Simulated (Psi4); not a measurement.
**HBr: frequency calculation**

System: HBr.
Method: PBE0/3-21G, RKS (Psi4 1.11).

The geometry was optimised with PBE0/3-21G.

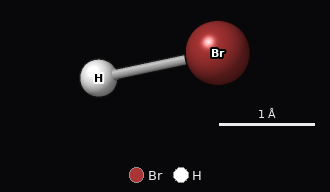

Fig. 1: The structure (ball-and-stick view, seen at a tilt).

**The input (brh_ase.py)**
```python
import numpy as np
from ase.calculators.psi4 import Psi4
from ase import Atoms
from ase.vibrations import Vibrations

atoms = Atoms(['Br', 'H'], positions=[
    [-0.595435, 0.215193, -0.301071],
    [0.636807, -0.230145, 0.321989],
])
calc = Psi4(atoms=atoms, method='pbe0', basis='3-21G', memory='1600MB', num_threads=1, charge=0, multiplicity=1, label='psi4-calc')
atoms.calc = calc

vib = Vibrations(atoms, delta=0.005)
vib.run()
vib.summary()
```

Run as:
```bash
python brh_ase.py
```

**The program's output**
```
gradient() will perform analytic gradient computation.

   => Loading Basis Set <=

    Name: 3-21G
    Role: ORBITAL
    Keyword: BASIS

         ---------------------------------------------------------
                                   SCF
                              RKS Reference
                        1 Threads,   1525 MiB Core
         ---------------------------------------------------------

  ==> Geometry <==

    Molecular point group: c1
    Full point group: C_inf_v

    Geometry (in Angstrom), charge = 0, multiplicity = 1:

       Center              X                  Y                   Z               Mass
    ------------   -----------------  -----------------  -----------------  -----------------
         BR          -0.015537895133     0.005615467694    -0.007919491802    78.918337600000
         H            1.216704104867    -0.439722532306     0.620140508198     1.007825032230

  Running in c1 symmetry.

  Rotational constants: A = ************  B =      8.02402  C =      8.02402 [cm^-1]
  Rotational constants: A = ************  B = 240553.98398  C = 240553.98398 [MHz]
  Nuclear repulsion =   12.746880311374262

  Charge       = 0
  Multiplicity = 1
  Electrons    = 36
  Nalpha       = 18
  Nbeta        = 18

  ==> Algorithm <==

  SCF Algorithm Type is DF.
  DIIS enabled.
  MOM disabled.
  Fractional occupation disabled.
  Guess Type is SAD.
  Energy threshold   = 1.00e-08
  Density threshold  = 1.00e-08
  Integral threshold = 1.00e-12

  ==> Primary Basis <==

  Basis Set: 3-21G
    Blend: 3-21G
    Number of shells: 12
    Number of basis functions: 25
    Number of Cartesian functions: 25
    Spherical Harmonics?: false
    Max angular momentum: 2

  ==> DFT Potential <==

   => LibXC <=

    Version 7.1.2

   => Composite Functional: PBE0 <=

    PBE0 Hyb-GGA Exchange-Correlation Functional

    Deriv               =              1
    GGA                 =           TRUE
    Meta                =          FALSE

    Exchange Hybrid     =           TRUE
    MP2 Hybrid          =          FALSE

   => Exchange Functionals <=

    0.7500   Perdew, Burke & Ernzerhof

   => Exact (HF) Exchange <=

    0.2500               HF

   => Correlation Functionals <=

    1.0000   Perdew, Burke & Ernzerhof

   => LibXC Density Thresholds  <==

    XC_HYB_GGA_XC_PBEH:  1.00E-15

   => Molecular Quadrature <=

    Radial Scheme          =       TREUTLER
    Pruning Scheme         =           NONE
    Nuclear Scheme         =       TREUTLER

    Blocking Scheme        =         OCTREE
    BS radius alpha        =              1
    Pruning alpha          =              1
    Radial Points          =             75
    Spherical Points       =            302
    Total Points           =          41596
    Total Blocks           =            379
    Max Points             =            252
    Max Functions          =             25
    Weights Tolerance      =       1.00E-15

   => Loading Basis Set <=

    Name: (3-21G AUX)
    Role: JKFIT
    Keyword: DF_BASIS_SCF

  ==> Integral Setup <==

  DFHelper Memory: AOs need 0.003 GiB; user supplied 1.094 GiB.
  SCF_SUBTYPE=INCORE selected. In-core MEM_DF algorithm will be used.
  Using in-core AOs.

  ==> MemDFJK: Density-Fitted J/K Matrices <==

    J tasked:                   Yes
    K tasked:                   Yes
    wK tasked:                   No
    Memory [MiB]:              1119
    Algorithm:                 Core
    Schwarz Cutoff:           1E-12
    Mask sparsity (%):       0.0000
    Fitting Condition:        1E-10

   => Auxiliary Basis Set <=

  Basis Set: (3-21G AUX)
    Blend: DEF2-UNIVERSAL-JKFIT
    Number of shells: 66
    Number of basis functions: 391
    Number of Cartesian functions: 391
    Spherical Harmonics?: false
    Max angular momentum: 5

  Cached 100.0% of DFT collocation blocks in 0.024 [GiB].

  Minimum eigenvalue in the overlap matrix is 4.8966671146E-03.
  Reciprocal condition number of the overlap matrix is 1.4279831550E-03.
    Using symmetric orthogonalization.

  ==> Pre-Iterations <==

  SCF Guess: Superposition of Atomic Densities via on-the-fly atomic UHF (no occupation information).

   -------------------------
    Irrep   Nso     Nmo
   -------------------------
     A         25      25
   -------------------------
    Total      25      25
   -------------------------

  ==> Iterations <==

                           Total Energy        Delta E     RMS |[F,P]|

   @DF-RKS iter SAD: -2560.69190905234245   -2.56069e+03   0.00000e+00
   @DF-RKS iter   1: -2561.95401493929876   -1.26211e+00   1.92877e-02 ADIIS/DIIS
   @DF-RKS iter   2: -2562.00672470516383   -5.27098e-02   1.16858e-02 ADIIS/DIIS
   @DF-RKS iter   3: -2562.06100529958576   -5.42806e-02   1.32215e-03 ADIIS/DIIS
   @DF-RKS iter   4: -2562.06191068691032   -9.05387e-04   5.76947e-05 DIIS
   @DF-RKS iter   5: -2562.06191257807313   -1.89116e-06   3.75295e-06 DIIS
   @DF-RKS iter   6: -2562.06191258488889   -6.81575e-09   2.97562e-07 DIIS
   @DF-RKS iter   7: -2562.06191258493664   -4.77485e-11   3.08737e-09 DIIS
  Energy and wave function converged.

  ==> Post-Iterations <==

   Electrons on quadrature grid:
      Ntotal   =   36.0000002685 ; deviation = 2.685e-07

    Orbital Energies [Eh]
    ---------------------

    Doubly Occupied:

       1A   -479.959908     2A    -62.261580     3A    -55.828531
       4A    -55.824331     5A    -55.824331     6A     -8.705359
       7A     -6.481632     8A     -6.465195     9A     -6.465195
      10A     -2.546533    11A     -2.540847    12A     -2.540846
      13A     -2.528016    14A     -2.528015    15A     -0.804882
      16A     -0.446335    17A     -0.304820    18A     -0.304820

    Virtual:

      19A      0.006729    20A      0.616690    21A      0.638683
      22A      0.638683    23A      0.654359    24A      0.882898
      25A     23.441482

    Final Occupation by Irrep:
              A
    DOCC [    18 ]
    NA   [    18 ]
    NB   [    18 ]

  @DF-RKS Final Energy: -2562.06191258493664

   => Energetics <=

    Nuclear Repulsion Energy =             12.7468803113742624
    One-Electron Energy =               -3596.7592015719374103
    Two-Electron Energy =                1090.9054947462070686
    DFT Exchange-Correlation Energy =     -68.9550860705805349
    Empirical Dispersion Energy =           0.0000000000000000
    VV10 Nonlocal Energy =                  0.0000000000000000
    Total Energy =                      -2562.0619125849361808

Computation Completed

Properties will be evaluated at   0.000000,   0.000000,   0.000000 [a0]

Properties computed using the SCF density matrix

 Multipole Moments:

 ------------------------------------------------------------------------------------
     Multipole            Electronic (a.u.)      Nuclear  (a.u.)        Total (a.u.)
 ------------------------------------------------------------------------------------

 L = 1.  Multiply by 2.5417464519 to convert [e a0] to [Debye]
 Dipole X            :         -0.8320339            1.2715547            0.4395208
 Dipole Y            :          0.3007009           -0.4595458           -0.1588449
 Dipole Z            :         -0.4240784            0.6480973            0.2240189
 Magnitude           :                                                    0.5182612

 ------------------------------------------------------------------------------------

	total time  =          0 seconds =       0.00 minutes

         ------------------------------------------------------------
                                   SCF GRAD
         ------------------------------------------------------------

  ==> Geometry <==

    Molecular point group: c1
    Full point group: C_inf_v

    Geometry (in Angstrom), charge = 0, multiplicity = 1:

       Center              X                  Y                   Z               Mass
    ------------   -----------------  -----------------  -----------------  -----------------
         BR          -0.015537895133     0.005615467694    -0.007919491802    78.918337600000
         H            1.216704104867    -0.439722532306     0.620140508198     1.007825032230

  Nuclear repulsion =   12.746880311374262

  ==> Basis Set <==

  Basis Set: 3-21G
    Blend: 3-21G
    Number of shells: 12
    Number of basis functions: 25
    Number of Cartesian functions: 25
    Spherical Harmonics?: false
    Max angular momentum: 2

  ==> DFJKGrad: Density-Fitted SCF Gradients <==

    Gradient:                    1
    J tasked:                  Yes
    K tasked:                  Yes
    wK tasked:                  No
    Integrals threads:           1
    Memory [MiB]:             1144
    Schwarz Cutoff:          1E-12
    Fitting Condition:       1E-10

   => Auxiliary Basis Set <=

  Basis Set: (3-21G AUX)
    Blend: DEF2-UNIVERSAL-JKFIT
    Number of shells: 66
    Number of basis functions: 391
    Number of Cartesian functions: 391
    Spherical Harmonics?: false
    Max angular momentum: 5

  ==> DFT Potential <==

   => LibXC <=

    Version 7.1.2

   => Composite Functional: PBE0 <=

    PBE0 Hyb-GGA Exchange-Correlation Functional

    Deriv               =              1
    GGA                 =           TRUE
    Meta                =          FALSE

    Exchange Hybrid     =           TRUE
    MP2 Hybrid          =          FALSE

   => Exchange Functionals <=

    0.7500   Perdew, Burke & Ernzerhof

   => Exact (HF) Exchange <=

    0.2500               HF

   => Correlation Functionals <=

    1.0000   Perdew, Burke & Ernzerhof

   => LibXC Density Thresholds  <==

    XC_HYB_GGA_XC_PBEH:  1.00E-15

   => Molecular Quadrature <=

    Radial Scheme          =       TREUTLER
    Pruning Scheme         =           NONE
    Nuclear Scheme         =       TREUTLER

    Blocking Scheme        =         OCTREE
    BS radius alpha        =              1
    Pruning alpha          =              1
    Radial Points          =             75
    Spherical Points       =            302
    Total Points           =          41596
    Total Blocks           =            379
    Max Points             =            252
    Max Functions          =             25
    Weights Tolerance      =       1.00E-15

  -Total Gradient:
     Atom            X                  Y                   Z
    ------   -----------------  -----------------  -----------------
       1       -0.000691509178     0.000249916212    -0.000352453430
       2        0.000691711981    -0.000249989505     0.000352556796

	total time  =          1 seconds =       0.02 minutes
```

**Standard output**
```
---------------------
  #    meV     cm^-1
---------------------
  0    2.5i     20.0i
  1    2.3i     18.3i
  2    0.0i      0.0i
  3    0.0       0.0
  4    0.0       0.0
  5  292.5    2359.5
---------------------
Zero-point energy: 0.146 eV
```

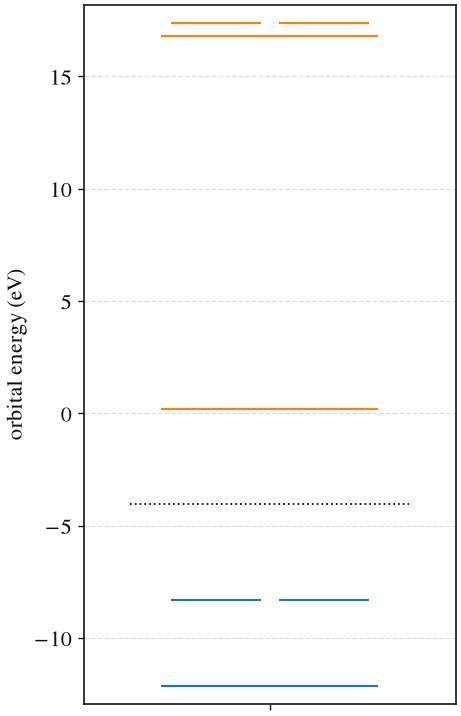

Fig. 2: Orbital energies near the frontier; the dotted line parts filled from empty levels, and levels within 0.02 eV of each other stand side by side. Highest filled −8.30 eV, lowest empty 0.20 eV, 8.50 eV apart.

**Results in brief**

| quantity | value |
| --- | --- |
| outcome | converged |
| total energy | −2562.061914 hartree |
| basis functions | 25 |
| HOMO | −8.30 eV |
| LUMO | 0.20 eV |
| dipole moment | 1.32 D |
| hardware | 1 thread of AMD EPYC (Zen 5), 192 GiB of memory available, shared host |
| wall time | 13 s |
| peak memory | 0.37 GiB |
